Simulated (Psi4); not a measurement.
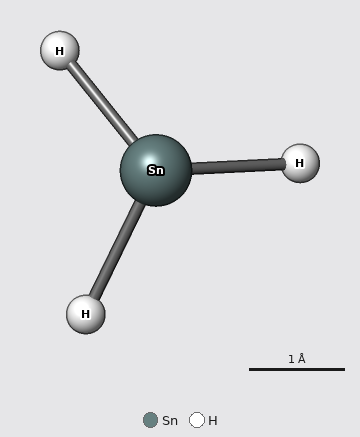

Fig. 1: The structure as given in the input (ball-and-stick view, seen on its broad side). Sticks mark near contacts. Bond lengths as drawn: H–Sn 1.71 Å.

SnH3: energy and gradient calculation

SnH3, multiplicity 2, SMILES [SnH3], computed with TPSSh/def2-TZVP, UKS, core potentials def2 (Psi4 1.11).

The geometry comes from this level: PBE0-D4/def2-TZVP.

## The input (calc.py)
```python
import psi4

psi4.set_memory(1600000000)
psi4.set_num_threads(1)
psi4.core.set_output_file('h3sn.out', False)

geom = psi4.geometry("""
0 2
Sn     0.280200    -0.211600    -0.271700
H      1.055200     0.011000     1.241700
H     -1.125000    -1.172200    -0.064000
H     -0.154900     1.312500    -0.926300
symmetry c1
""")

psi4.set_options({
    'basis': 'def2-TZVP',
    'reference': 'uks',
    'scf_type': 'df',
    'guess': 'sadno',
})

E, wfn = psi4.gradient('TPSSH', return_wfn=True)
print('gradient / Eh bohr^-1')
print(E.np.round(6))
print(f'energy = {wfn.energy():.10f} Eh')
```

Hardware: 1 thread of Intel Xeon @ 2.60GHz (Ice Lake), 24 GiB of memory available, shared host.

Run as:
```bash
python calc.py
```

## What the program printed
```
gradient() will perform analytic gradient computation.

   => Loading Basis Set <=

    Name: DEF2-TZVP
    Role: ORBITAL
    Keyword: BASIS

    !!!  WARNING: ECP capability is in beta. Please check occupations closely.  !!!

         ---------------------------------------------------------
                                   SCF
                              UKS Reference
                        1 Threads,   1525 MiB Core
         ---------------------------------------------------------

  ==> Geometry <==

    Molecular point group: c1
    Full point group: C1

    Geometry (in Angstrom), charge = 0, multiplicity = 2:

       Center              X                  Y                   Z               Mass
    ------------   -----------------  -----------------  -----------------  -----------------
         SN           0.008734025595    -0.006444961532    -0.008743863979   119.902201630000
         H            0.783734025595     0.216155038468     1.504656136021     1.007825032230
         H           -1.396465974405    -0.967044961532     0.198956136021     1.007825032230
         H           -0.426365974405     1.517655038468    -0.663343863979     1.007825032230

  Running in c1 symmetry.

  Rotational constants: A =      3.43553  B =      3.43536  C =      2.12854 [cm^-1]
  Rotational constants: A = 102994.45594  B = 102989.53702  C =  63812.04097 [MHz]
  Nuclear repulsion =   20.933398960836097

  Charge       = 0
  Multiplicity = 2
  Electrons    = 25
  Nalpha       = 13
  Nbeta        = 12

  ==> Algorithm <==

  SCF Algorithm Type is DF.
  DIIS enabled.
  MOM disabled.
  Fractional occupation disabled.
  Guess Type is SADNO.
  Energy threshold   = 1.00e-08
  Density threshold  = 1.00e-08
  Integral threshold = 1.00e-12

  ==> Primary Basis <==

  Basis Set: DEF2-TZVP
    Blend: DEF2-TZVP
    Number of shells: 28
    Number of basis functions: 68
    Number of Cartesian functions: 77
    Spherical Harmonics?: true
    Max angular momentum: 3

  Core potential: DEF2-TZVP
    Number of shells: 4
    Number of ECP primitives: 18
    Number of ECP core electrons: 28
    Max angular momentum: 3

  ==> DFT Potential <==

   => LibXC <=

    Version 7.1.2

   => Composite Functional: TPSSH <=

    TPSSh Hyb-GGA Exchange-Correlation Functional

    Deriv               =              1
    GGA                 =           TRUE
    Meta                =           TRUE

    Exchange Hybrid     =           TRUE
    MP2 Hybrid          =          FALSE

   => Exchange Functionals <=

    0.9000   Tao, Perdew, Staroverov & Scuseria

   => Exact (HF) Exchange <=

    0.1000               HF

   => Correlation Functionals <=

    1.0000   Tao, Perdew, Staroverov & Scuseria

   => LibXC Density Thresholds  <==

    XC_HYB_MGGA_XC_TPSSH:  1.00E-15

   => Molecular Quadrature <=

    Radial Scheme          =       TREUTLER
    Pruning Scheme         =           NONE
    Nuclear Scheme         =       TREUTLER

    Blocking Scheme        =         OCTREE
    BS radius alpha        =              1
    Pruning alpha          =              1
    Radial Points          =             75
    Spherical Points       =            302
    Total Points           =          87700
    Total Blocks           =            715
    Max Points             =            256
    Max Functions          =             68
    Weights Tolerance      =       1.00E-15

   => Loading Basis Set <=

    Name: (DEF2-TZVP AUX)
    Role: JKFIT
    Keyword: DF_BASIS_SCF

  ==> Integral Setup <==

  DFHelper Memory: AOs need 0.011 GiB; user supplied 0.730 GiB.
  SCF_SUBTYPE=INCORE selected. In-core MEM_DF algorithm will be used.
  Using in-core AOs.

  ==> MemDFJK: Density-Fitted J/K Matrices <==

    J tasked:                   Yes
    K tasked:                   Yes
    wK tasked:                   No
    Memory [MiB]:               747
    Algorithm:                 Core
    Schwarz Cutoff:           1E-12
    Mask sparsity (%):       0.0000
    Fitting Condition:        1E-10

   => Auxiliary Basis Set <=

  Basis Set: (DEF2-TZVP AUX)
    Blend: DEF2-UNIVERSAL-JKFIT
    Number of shells: 64
    Number of basis functions: 272
    Number of Cartesian functions: 369
    Spherical Harmonics?: true
    Max angular momentum: 5

  Cached 100.0% of DFT collocation blocks in 0.388 [GiB].

  Minimum eigenvalue in the overlap matrix is 4.1001698434E-03.
  Reciprocal condition number of the overlap matrix is 9.2592968322E-04.
    Using symmetric orthogonalization.

  ==> Pre-Iterations <==

 WARNING: Atomic UHF is not converging! Try casting from a smaller basis or call Rob at CCMST.
   -------------------------------------------------------
    Irrep   Nso     Nmo     Nalpha   Nbeta   Ndocc  Nsocc
   -------------------------------------------------------
     A         68      68      13      12      12       1
   -------------------------------------------------------
    Total      68      68      13      12      12       1
   -------------------------------------------------------

  ==> Iterations <==

                           Total Energy        Delta E     RMS |[F,P]|

   @DF-UKS iter   1:  -215.24246802722055   -2.15242e+02   2.23318e-02 DIIS/ADIIS
   @DF-UKS iter   2:  -215.69595629293369   -4.53488e-01   1.12632e-02 DIIS/ADIIS
   @DF-UKS iter   3:  -215.88113217923163   -1.85176e-01   7.52336e-03 DIIS/ADIIS
   @DF-UKS iter   4:  -215.97157933336766   -9.04472e-02   3.19398e-04 DIIS/ADIIS
   @DF-UKS iter   5:  -215.97194273820580   -3.63405e-04   1.12350e-04 DIIS/ADIIS
   @DF-UKS iter   6:  -215.97199291242737   -5.01742e-05   3.01108e-05 DIIS
   @DF-UKS iter   7:  -215.97199522770291   -2.31528e-06   1.14168e-05 DIIS
   @DF-UKS iter   8:  -215.97199577396651   -5.46264e-07   3.30813e-06 DIIS
   @DF-UKS iter   9:  -215.97199583665014   -6.26836e-08   8.98835e-07 DIIS
   @DF-UKS iter  10:  -215.97199584275052   -6.10038e-09   3.67749e-07 DIIS
   @DF-UKS iter  11:  -215.97199584312276   -3.72239e-10   1.04258e-07 DIIS
   @DF-UKS iter  12:  -215.97199584315493   -3.21734e-11   1.40489e-08 DIIS
   @DF-UKS iter  13:  -215.97199584315638   -1.44951e-12   5.05675e-09 DIIS
  Energy and wave function converged.

  ==> Post-Iterations <==

   Electrons on quadrature grid:
      Nalpha   =   12.9999995137 ; deviation = -4.863e-07
      Nbeta    =   11.9999998368 ; deviation = -1.632e-07
      Ntotal   =   24.9999993505 ; deviation = -6.495e-07

   @Spin Contamination Metric:   1.587654500E-03
   @S^2 Expected:                7.500000000E-01
   @S^2 Observed:                7.515876545E-01
   @S   Expected:                5.000000000E-01
   @S   Observed:                5.000000000E-01

    Orbital Energies [Eh]
    ---------------------

    Alpha Occupied:

       1A     -5.023196     2A     -3.379533     3A     -3.374061
       4A     -3.374061     5A     -0.983927     6A     -0.983926
       7A     -0.983901     8A     -0.978921     9A     -0.978921
      10A     -0.498660    11A     -0.322053    12A     -0.322050
      13A     -0.207218

    Alpha Virtual:

      14A      0.004547    15A      0.011754    16A      0.011757
      17A      0.089870    18A      0.089871    19A      0.092891
      20A      0.136764    21A      0.147374    22A      0.147374
      23A      0.252621    24A      0.287837    25A      0.287837
      26A      0.359989    27A      0.415129    28A      0.415133
      29A      0.650299    30A      0.663086    31A      0.663088
      32A      0.676129    33A      0.676130    34A      0.677728
      35A      0.700597    36A      0.874223    37A      0.874233
      38A      0.936052    39A      1.068707    40A      1.068708
      41A      1.088346    42A      1.153101    43A      1.153112
      44A      1.631982    45A      1.666304    46A      1.666321
      47A      1.722914    48A      1.722930    49A      1.751678
      50A      2.078389    51A      2.201823    52A      2.201857
      53A      2.235312    54A      2.271459    55A      2.300533
      56A      2.300534    57A      2.383630    58A      2.383634
      59A      2.393638    60A      2.669727    61A      2.837731
      62A      2.837769    63A      3.407691    64A     36.156318
      65A     36.778372    66A     36.868018    67A     36.868041
      68A    113.515600

    Beta Occupied:

       1A     -5.021500     2A     -3.375627     3A     -3.373522
       4A     -3.373522     5A     -0.980087     6A     -0.980086
       7A     -0.978018     8A     -0.976244     9A     -0.976244
      10A     -0.479027    11A     -0.311463    12A     -0.311460

    Beta Virtual:

      13A     -0.131551    14A      0.015354    15A      0.026372
      16A      0.026374    17A      0.097658    18A      0.097660
      19A      0.113183    20A      0.152183    21A      0.163740
      22A      0.163741    23A      0.264774    24A      0.297280
      25A      0.297281    26A      0.367640    27A      0.429036
      28A      0.429040    29A      0.656702    30A      0.681355
      31A      0.681357    32A      0.694494    33A      0.695244
      34A      0.695245    35A      0.721307    36A      0.893070
      37A      0.893078    38A      0.954416    39A      1.084210
      40A      1.084211    41A      1.108242    42A      1.165468
      43A      1.165478    44A      1.645875    45A      1.676001
      46A      1.676018    47A      1.735191    48A      1.735207
      49A      1.762203    50A      2.089017    51A      2.212773
      52A      2.212808    53A      2.244036    54A      2.275742
      55A      2.307291    56A      2.307293    57A      2.390971
      58A      2.390975    59A      2.397407    60A      2.682750
      61A      2.852780    62A      2.852814    63A      3.418588
      64A     36.157099    65A     36.781467    66A     36.868118
      67A     36.868141    68A    113.515942

    Final Occupation by Irrep:
              A
    DOCC [    12 ]
    SOCC [     1 ]
    NA   [    13 ]
    NB   [    12 ]

  @DF-UKS Final Energy:  -215.97199584315638

   => Energetics <=

    Nuclear Repulsion Energy =             20.9333989608360973
    One-Electron Energy =                -419.5335043112066842
    Two-Electron Energy =                 199.8567266738309343
    DFT Exchange-Correlation Energy =     -17.2286171666167007
    Empirical Dispersion Energy =           0.0000000000000000
    VV10 Nonlocal Energy =                  0.0000000000000000
    Total Energy =                       -215.9719958431563782

  UHF NO Occupations:
  HONO-2 :   11  A 1.9998388
  HONO-1 :   12  A 1.9995905
  HONO-0 :   13  A 1.0000000
  LUNO+0 :   14  A 0.0004095
  LUNO+1 :   15  A 0.0001612
  LUNO+2 :   16  A 0.0001612
  LUNO+3 :   17  A 0.0000203

Computation Completed

Properties will be evaluated at   0.000000,   0.000000,   0.000000 [a0]

Properties computed using the SCF density matrix

 Multipole Moments:

 ------------------------------------------------------------------------------------
     Multipole            Electronic (a.u.)      Nuclear  (a.u.)        Total (a.u.)
 ------------------------------------------------------------------------------------

 L = 1.  Multiply by 2.5417464519 to convert [e a0] to [Debye]
 Dipole X            :          1.6776369           -1.6005023            0.0771346
 Dipole Y            :         -1.2379862            1.1810334           -0.0569528
 Dipole Z            :         -1.6795320            1.6023052           -0.0772268
 Magnitude           :                                                    0.1231152

 ------------------------------------------------------------------------------------

	total time  =         13 seconds =       0.22 minutes

         ------------------------------------------------------------
                                   SCF GRAD
         ------------------------------------------------------------

  ==> Geometry <==

    Molecular point group: c1
    Full point group: C1

    Geometry (in Angstrom), charge = 0, multiplicity = 2:

       Center              X                  Y                   Z               Mass
    ------------   -----------------  -----------------  -----------------  -----------------
         SN           0.008734025595    -0.006444961532    -0.008743863979   119.902201630000
         H            0.783734025595     0.216155038468     1.504656136021     1.007825032230
         H           -1.396465974405    -0.967044961532     0.198956136021     1.007825032230
         H           -0.426365974405     1.517655038468    -0.663343863979     1.007825032230

  Nuclear repulsion =   20.933398960836097

  ==> Basis Set <==

  Basis Set: DEF2-TZVP
    Blend: DEF2-TZVP
    Number of shells: 28
    Number of basis functions: 68
    Number of Cartesian functions: 77
    Spherical Harmonics?: true
    Max angular momentum: 3

  Core potential: DEF2-TZVP
    Number of shells: 4
    Number of ECP primitives: 18
    Number of ECP core electrons: 28
    Max angular momentum: 3

  ==> DFJKGrad: Density-Fitted SCF Gradients <==

    Gradient:                    1
    J tasked:                  Yes
    K tasked:                  Yes
    wK tasked:                  No
    Integrals threads:           1
    Memory [MiB]:             1144
    Schwarz Cutoff:          1E-12
    Fitting Condition:       1E-10

   => Auxiliary Basis Set <=

  Basis Set: (DEF2-TZVP AUX)
    Blend: DEF2-UNIVERSAL-JKFIT
    Number of shells: 64
    Number of basis functions: 272
    Number of Cartesian functions: 369
    Spherical Harmonics?: true
    Max angular momentum: 5

  ==> DFT Potential <==

   => LibXC <=

    Version 7.1.2

   => Composite Functional: TPSSH <=

    TPSSh Hyb-GGA Exchange-Correlation Functional

    Deriv               =              1
    GGA                 =           TRUE
    Meta                =           TRUE

    Exchange Hybrid     =           TRUE
    MP2 Hybrid          =          FALSE

   => Exchange Functionals <=

    0.9000   Tao, Perdew, Staroverov & Scuseria

   => Exact (HF) Exchange <=

    0.1000               HF

   => Correlation Functionals <=

    1.0000   Tao, Perdew, Staroverov & Scuseria

   => LibXC Density Thresholds  <==

    XC_HYB_MGGA_XC_TPSSH:  1.00E-15

   => Molecular Quadrature <=

    Radial Scheme          =       TREUTLER
    Pruning Scheme         =           NONE
    Nuclear Scheme         =       TREUTLER

    Blocking Scheme        =         OCTREE
    BS radius alpha        =              1
    Pruning alpha          =              1
    Radial Points          =             75
    Spherical Points       =            302
    Total Points           =          87700
    Total Blocks           =            715
    Max Points             =            256
    Max Functions          =             68
    Weights Tolerance      =       1.00E-15

  -Total Gradient:
     Atom            X                  Y                   Z
    ------   -----------------  -----------------  -----------------
       1       -0.001202261231     0.000873211308     0.001204331158
       2       -0.000088040944    -0.000286897680    -0.000918374481
       3        0.000866462195     0.000264520996    -0.000340015093
       4        0.000427887546    -0.000846930008     0.000049974311

	total time  =          2 seconds =       0.03 minutes
```

## Standard output
```
gradient / Eh bohr^-1
[[-1.202e-03  8.730e-04  1.204e-03]
 [-8.800e-05 -2.870e-04 -9.180e-04]
 [ 8.660e-04  2.650e-04 -3.400e-04]
 [ 4.280e-04 -8.470e-04  5.000e-05]]
energy = -215.9719958432 Eh
```

## Key numbers

```json
{"quantity": "outcome", "value": "converged"}
{"quantity": "total energy", "value": "−215.971996 hartree"}
{"quantity": "basis functions", "value": "68"}
{"quantity": "largest force", "value": "0.098 eV/Å"}
{"quantity": "⟨S²⟩", "value": "0.752"}
{"quantity": "dipole moment", "value": "0.31 D"}
{"quantity": "wall time", "value": "16 s"}
{"quantity": "peak memory", "value": "0.61 GiB"}
```
